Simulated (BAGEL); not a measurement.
**CASCI(6 orbitals)/Sapporo-DKH3-DZP-2012 (DKH2, density fitting with AutoAux, 5 roots) run of TlBr (SMILES [Br][Tl])**

Aim: the energy change on altering one bond length of TlBr at CASCI(6 orbitals)/Sapporo-DKH3-DZP-2012 (DKH2, density fitting with AutoAux, 5 roots), from 2 runs. 

The calculation is run with BAGEL 1.2.2.

2 further runs of the same task are left out: 2 set aside as unsound or not needed.

### Step 1. The structure to begin with

TlBr has 2 atoms, charge 0, and is taken as a singlet. As SMILES, `[Br][Tl]`. Geometry: the measured bond length.

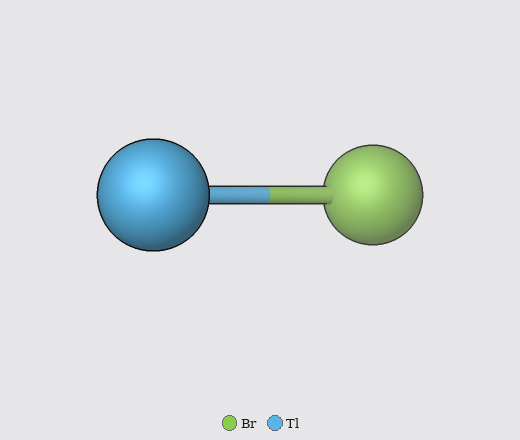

The structure, seen from a chosen angle (bromine green, thallium blue).

### Step 2. A single-point energy at CASCI(6 orbitals)/Sapporo-DKH3-DZP-2012 (DKH2, density fitting with AutoAux, 5 roots)

File job.json:

```json
{ "bagel": [

{
  "title": "molecule",
  "basis": "sapporo-dkh3-dzp-2012.json",
  "df_basis": "sapporo-dkh3-dzp-2012-autoaux.json",
  "angstrom": false,
  "dkh": true,
  "geometry": [
    { "atom": "Br", "xyz": [  0.00000000,  0.00000000,  0.00000000 ] },
    { "atom": "Tl", "xyz": [  0.00000000,  0.00000000,  4.94766393 ] }
  ]
},
{ "title": "hf" },
{ "title": "fci", "nstate": 5, "ncore": 54, "norb": 6 }

]}
```

The basis set Sapporo-DKH3-DZP-2012 is read from a file made from the Basis Set Exchange's data (not shown).

Run with:

```bash
BAGEL_NUM_THREADS=1 BAGEL job.json > job.out
```

Log:

```text
* using 1 threads per process

  ===============================================================
  ===============================================================

  *** Geometry ***

  { "atom" : "Br", "xyz" : [      0.000000,      0.000000,      0.000000 ] },
  { "atom" : "Tl", "xyz" : [      0.000000,      0.000000,      4.947664 ] },

  Number of auxiliary basis functions:     1005

  Since a DF basis is specified, we compute 2- and 3-index integrals:
    o Being stored without compression. Storage requirement is 0.108 GB

  Number of basis functions:      116
  Number of electrons      :      116

    * METHOD: MOLECULE                             1.10

  *** RHF ***

  === Nuclear Repulsion ===
   572.9976894368

      * DIIS with orbital gradients will be used.

  === RHF iteration (sapporo-dkh3-dzp-2012.json) ===
      0     -22824.52812576          0.07260592           0.51
      1     -22826.43168260          0.06594699           0.52
      2     -22828.99566420          0.00291873           0.52
      3     -22829.00363513          0.00140327           0.53
      4     -22829.00510275          0.00032524           0.53
      5     -22829.00523854          0.00011210           0.53
      6     -22829.00527885          0.00002660           0.52
      7     -22829.00528053          0.00001216           0.52
      8     -22829.00528111          0.00000398           0.53
      9     -22829.00528115          0.00000130           0.52
     10     -22829.00528115          0.00000043           0.52
     11     -22829.00528115          0.00000019           0.53
     12     -22829.00528115          0.00000004           0.53
     13     -22829.00528115          0.00000001           0.53
     14     -22829.00528115          0.00000001           0.54
    * SCF iteration converged.

    * Permanent dipole moment:
           (   -0.000000,    -0.000000,    -1.900853) a.u.

    * METHOD: HF                                   9.71

  ---------------------------
        FCI calculation
  ---------------------------

  Performs exactly the same way as Knowles & Handy 1984 CPL

  o alpha-beta strings
      length:            30
  o size of the space
      determinant space:  225
      spin-adapted space: 105

  o single displacement lists (alpha)
      length:           180
  o single displacement lists (beta)
      length:           180
 Constructing space of all determinants that can formed by removing 1 electron from 4 alpha and 4 beta electrons.

 Space is made up of 4 determinants.
  o forming links

     guess   0:   closed 1111..               open ......
     guess   1:   closed 111...               open ...11.
     guess   2:   closed 111...               open ...1.1
     guess   3:   closed 11.1..               open ..1..1
     guess   4:   closed 1.11..               open .1..1.

  === FCI iteration ===

      0  0    -22829.00528115     3.62e-03      0.00
      0  1    -22828.81348990     4.12e-03      0.00
      0  2    -22828.81348990     4.12e-03      0.00
      0  3    -22828.77370607     5.45e-03      0.00
      0  4    -22828.76167239     6.40e-03      0.00

      1  0    -22829.00988720     4.46e-04      0.00
      1  1    -22828.81935504     1.31e-03      0.00
      1  2    -22828.81935504     1.31e-03      0.00
      1  3    -22828.78512337     1.37e-03      0.00
      1  4    -22828.77822705     2.35e-03      0.00

      2  0    -22829.00993011     1.19e-04      0.00
      2  1    -22828.81984698     2.84e-04      0.00
      2  2    -22828.81984698     2.84e-04      0.00
      2  3    -22828.78559783     4.20e-04      0.00
      2  4    -22828.78072865     1.45e-03      0.00

      3  0    -22829.00993291     2.84e-05      0.00
      3  1    -22828.81986170     4.63e-05      0.00
      3  2    -22828.81986170     4.63e-05      0.00
      3  3    -22828.78565003     1.68e-04      0.00
      3  4    -22828.78293185     1.43e-03      0.00

      4  0    -22829.00993303     6.15e-06      0.00
      4  1    -22828.81986225     7.76e-06      0.00
      4  2    -22828.81986225     7.76e-06      0.00
      4  3    -22828.78565608     4.85e-05      0.00
      4  4    -22828.78357028     4.53e-04      0.00

      5  0    -22829.00993304     1.03e-06      0.00
      5  1    -22828.81986228     3.14e-06      0.00
      5  2    -22828.81986228     3.14e-06      0.00
      5  3    -22828.78565648     6.63e-06      0.00
      5  4    -22828.78362636     9.67e-05      0.00

      6  0    -22829.00993304     1.64e-07      0.00
      6  1    -22828.81986228     6.94e-07      0.00
      6  2    -22828.81986228     6.94e-07      0.00
      6  3    -22828.78565649     2.53e-06      0.00
      6  4    -22828.78362809     1.79e-05      0.00

      7  0    -22829.00993304     1.89e-08      0.00
      7  1    -22828.81986228     1.61e-07      0.00
      7  2    -22828.81986228     1.61e-07      0.00
      7  3    -22828.78565649     5.92e-07      0.00
      7  4    -22828.78362816     3.61e-06      0.00

      8  0    -22829.00993304     8.52e-10      0.00
      8  1    -22828.81986228     3.32e-08      0.00
      8  2    -22828.81986228     3.32e-08      0.00
      8  3    -22828.78565649     1.19e-07      0.00
      8  4    -22828.78362817     2.42e-07      0.00

      9  0 *  -22829.00993304     4.07e-11      0.00
      9  1    -22828.81986228     9.09e-09      0.00
      9  2    -22828.81986228     9.09e-09      0.00
      9  3    -22828.78565649     2.70e-08      0.00
      9  4    -22828.78362817     1.08e-08      0.00

     10  0 *  -22829.00993304     3.77e-11      0.00
     10  1    -22828.81986228     1.36e-09      0.00
     10  2    -22828.81986228     1.36e-09      0.00
     10  3    -22828.78565649     8.18e-09      0.00
     10  4    -22828.78362817     1.11e-09      0.00

     11  0 *  -22829.00993304     3.81e-11      0.00
     11  1    -22828.81986228     3.60e-10      0.00
     11  2    -22828.81986228     3.60e-10      0.00
     11  3    -22828.78565649     1.48e-09      0.00
     11  4 *  -22828.78362817     8.24e-11      0.00

     12  0 *  -22829.00993304     3.81e-11      0.00
     12  1 *  -22828.81986228     4.80e-11      0.00
     12  2 *  -22828.81986228     4.80e-11      0.00
     12  3    -22828.78565649     2.00e-10      0.00
     12  4 *  -22828.78362817     8.24e-11      0.00

     13  0 *  -22829.00993304     3.81e-11      0.00
     13  1 *  -22828.81986228     4.80e-11      0.00
     13  2 *  -22828.81986228     4.80e-11      0.00
     13  3 *  -22828.78565649     1.93e-11      0.00
     13  4 *  -22828.78362817     8.24e-11      0.00

     * ci vector, state   0, <S^2> = -0.0000
       2222..    -0.9961382199

     * ci vector, state   1, <S^2> = -0.0000
       222ab.     0.7012417659
       222ba.     0.7012417659

     * ci vector, state   2, <S^2> = 0.0000
       222a.b     0.7012417659
       222b.a     0.7012417659

     * ci vector, state   3, <S^2> = -0.0000
       22a2.b     0.4946013269
       22b2.a     0.4946013269
       2b22a.    -0.4946013269
       2a22b.    -0.4946013269
       22.2.2     0.0608677509
       2.222.    -0.0608677509

     * ci vector, state   4, <S^2> = -0.0000
       2a22b.    -0.3705039889
       2b22a.    -0.3705039889
       22b2.a    -0.3705039889
       22a2.b    -0.3705039889
       22a2b.    -0.3281881650
       22b2a.    -0.3281881650
       2a22.b     0.3281881650
       2b22.a     0.3281881650

    * METHOD: FCI                                  0.55

  ===============================================================
```

It took 12 s on 1 thread of AMD EPYC 9R45 (Zen 5), shared host; peak memory 0.45 GiB.

The roots found:

| excited state | energy (eV) |
| --- | --- |
| 1 | 5.172 |
| 2 | 5.172 |
| 3 | 6.103 |
| 4 | 6.158 |

### Step 3. The distorted shape, same level

File input.json:

```json
{ "bagel": [

{
  "title": "molecule",
  "basis": "sapporo-dkh3-dzp-2012.json",
  "df_basis": "sapporo-dkh3-dzp-2012-autoaux.json",
  "angstrom": "false",
  "dkh": "true",
  "geometry": [
    { "atom": "Br", "xyz": [     0.00000000,     0.00000000,    -1.23684276 ] },
    { "atom": "Tl", "xyz": [     0.00000000,     0.00000000,     4.94766393 ] }
  ]
},

{
  "title": "hf"
},

{
  "title": "fci",
  "nstate": 5,
  "ncore": 54,
  "norb": 6
}

]}
```

The basis set Sapporo-DKH3-DZP-2012 is read from a file made from the Basis Set Exchange's data (not shown).

Run with:

```bash
BAGEL_NUM_THREADS=1 BAGEL input.json > input.out
```

Log:

```text
* using 1 threads per process

  ===============================================================
  ===============================================================

  *** Geometry ***

  { "atom" : "Br", "xyz" : [      0.000000,      0.000000,     -1.236843 ] },
  { "atom" : "Tl", "xyz" : [      0.000000,      0.000000,      4.947664 ] },

  Number of auxiliary basis functions:     1005

  Since a DF basis is specified, we compute 2- and 3-index integrals:
    o Being stored without compression. Storage requirement is 0.108 GB

  Number of basis functions:      116
  Number of electrons      :      116

    * METHOD: MOLECULE                             1.04

  *** RHF ***

  === Nuclear Repulsion ===
   458.4035788310

      * DIIS with orbital gradients will be used.

  === RHF iteration (sapporo-dkh3-dzp-2012.json) ===
      0     -22824.55524280          0.07261994           0.53
      1     -22826.62153671          0.06345252           0.53
      2     -22828.97880857          0.00246984           0.54
      3     -22828.98450018          0.00112545           0.53
      4     -22828.98546775          0.00027571           0.54
      5     -22828.98555707          0.00009443           0.53
      6     -22828.98558510          0.00002081           0.53
      7     -22828.98558643          0.00000858           0.53
      8     -22828.98558677          0.00000339           0.53
      9     -22828.98558681          0.00000103           0.53
     10     -22828.98558681          0.00000039           0.53
     11     -22828.98558681          0.00000016           0.53
     12     -22828.98558681          0.00000006           0.54
     13     -22828.98558681          0.00000001           0.54
     14     -22828.98558681          0.00000000           0.53
    * SCF iteration converged.

    * Permanent dipole moment:
           (   -0.000000,    -0.000000,    -3.919314) a.u.

    * METHOD: HF                                   9.77

  ---------------------------
        FCI calculation
  ---------------------------

  Performs exactly the same way as Knowles & Handy 1984 CPL

  o alpha-beta strings
      length:            30
  o size of the space
      determinant space:  225
      spin-adapted space: 105

  o single displacement lists (alpha)
      length:           180
  o single displacement lists (beta)
      length:           180
 Constructing space of all determinants that can formed by removing 1 electron from 4 alpha and 4 beta electrons.

 Space is made up of 4 determinants.
  o forming links

     guess   0:   closed 1111..               open ......
     guess   1:   closed 1.11..               open .1..1.
     guess   2:   closed 1.11..               open .1...1
     guess   3:   closed 111...               open ...11.
     guess   4:   closed 11.1..               open ..1..1

  === FCI iteration ===

      0  0    -22828.98558681     3.84e-03      0.00
      0  1    -22828.82302349     4.34e-03      0.00
      0  2    -22828.82302349     4.34e-03      0.00
      0  3    -22828.81327066     4.75e-03      0.00
      0  4    -22828.81266997     4.45e-03      0.00

      1  0    -22828.99073775     2.40e-04      0.00
      1  1    -22828.83062792     1.20e-03      0.00
      1  2    -22828.83062792     1.20e-03      0.00
      1  3    -22828.82209300     9.60e-04      0.00
      1  4    -22828.82083790     8.25e-04      0.00

      2  0    -22828.99075445     6.71e-05      0.00
      2  1    -22828.83114531     2.69e-04      0.00
      2  2    -22828.83114531     2.69e-04      0.00
      2  3    -22828.82232145     1.87e-04      0.00
      2  4    -22828.82100107     1.54e-04      0.00

      3  0    -22828.99075576     6.24e-06      0.00
      3  1    -22828.83116595     6.48e-05      0.00
      3  2    -22828.83116595     6.48e-05      0.00
      3  3    -22828.82232991     5.74e-05      0.00
      3  4    -22828.82100625     3.20e-05      0.00

      4  0    -22828.99075577     1.51e-06      0.00
      4  1    -22828.83116698     1.09e-05      0.00
      4  2    -22828.83116698     1.09e-05      0.00
      4  3    -22828.82233059     9.15e-06      0.00
      4  4    -22828.82100658     1.59e-05      0.00

      5  0    -22828.99075577     2.96e-07      0.00
      5  1    -22828.83116700     1.85e-06      0.00
      5  2    -22828.83116700     1.85e-06      0.00
      5  3    -22828.82233061     2.52e-06      0.00
      5  4    -22828.82100689     2.24e-05      0.00

      6  0    -22828.99075577     4.18e-08      0.00
      6  1    -22828.83116700     2.74e-07      0.00
      6  2    -22828.83116700     2.74e-07      0.00
      6  3    -22828.82233061     3.85e-07      0.00
      6  4    -22828.82100705     5.68e-06      0.00

      7  0    -22828.99075577     7.02e-09      0.00
      7  1    -22828.83116700     4.60e-08      0.00
      7  2    -22828.83116700     4.60e-08      0.00
      7  3    -22828.82233061     1.91e-08      0.00
      7  4    -22828.82100706     5.91e-07      0.00

      8  0    -22828.99075577     4.77e-10      0.00
      8  1    -22828.83116700     9.02e-09      0.00
      8  2    -22828.83116700     9.02e-09      0.00
      8  3    -22828.82233061     2.11e-09      0.00
      8  4    -22828.82100706     4.09e-08      0.00

      9  0 *  -22828.99075577     3.74e-11      0.00
      9  1    -22828.83116700     1.31e-09      0.00
      9  2    -22828.83116700     1.31e-09      0.00
      9  3    -22828.82233061     3.89e-10      0.00
      9  4    -22828.82100706     4.42e-09      0.00

     10  0 *  -22828.99075577     2.81e-11      0.00
     10  1    -22828.83116700     2.18e-10      0.00
     10  2    -22828.83116700     2.18e-10      0.00
     10  3 *  -22828.82233061     6.27e-11      0.00
     10  4    -22828.82100706     2.49e-10      0.00

     11  0 *  -22828.99075577     1.95e-11      0.00
     11  1 *  -22828.83116700     4.59e-11      0.00
     11  2 *  -22828.83116700     4.59e-11      0.00
     11  3 *  -22828.82233061     6.27e-11      0.00
     11  4 *  -22828.82100706     1.24e-11      0.00

     * ci vector, state   0, <S^2> = 0.0000
       2222..     0.9959202493
       .2222.    -0.0566605529
       .222.2    -0.0566605529

     * ci vector, state   1, <S^2> = -0.0000
       2b22a.    -0.7012624218
       2a22b.    -0.7012624218

     * ci vector, state   2, <S^2> = 0.0000
       2a22.b    -0.7012624218
       2b22.a    -0.7012624218

     * ci vector, state   3, <S^2> = 0.0000
       222ba.    -0.4959402774
       222ab.    -0.4959402774
       22a2.b    -0.4959402766
       22b2.a    -0.4959402766

     * ci vector, state   4, <S^2> = -0.0000
       22a2.b    -0.4960279601
       22b2.a    -0.4960279601
       222ab.     0.4960279593
       222ba.     0.4960279593

    * METHOD: FCI                                  0.54

  ===============================================================
```

Run time: 12 s. Hardware: 1 thread of AMD EPYC 9R45 (Zen 5), shared host; peak memory 0.45 GiB.

The roots found:

| excited state | energy (eV) |
| --- | --- |
| 1 | 4.343 |
| 2 | 4.343 |
| 3 | 4.583 |
| 4 | 4.619 |

### Step 4. Outcome

At CASCI(6 orbitals)/Sapporo-DKH3-DZP-2012 (DKH2, density fitting with AutoAux, 5 roots), 54 inactive orbitals:

| quantity | value |
| --- | --- |
| first shape: energy of the lowest of 5 roots | -22829.00993 Eh |
| first shape: lowest excitation energy | 5.17 eV |
| distorted shape: energy of the lowest of 5 roots | -22828.99076 Eh |
| distorted shape: lowest excitation energy | 4.34 eV |
| energy change with the Br1–Tl2 bond stretched from 2.618 to 3.273 Å | 0.522 eV |

What this shows: With the Br1–Tl2 bond stretched from 2.618 to 3.273 Å the energy rises by 0.52 eV (12.0 kcal/mol). The first shape isn't relaxed at this level, so the change isn't measured from a minimum.
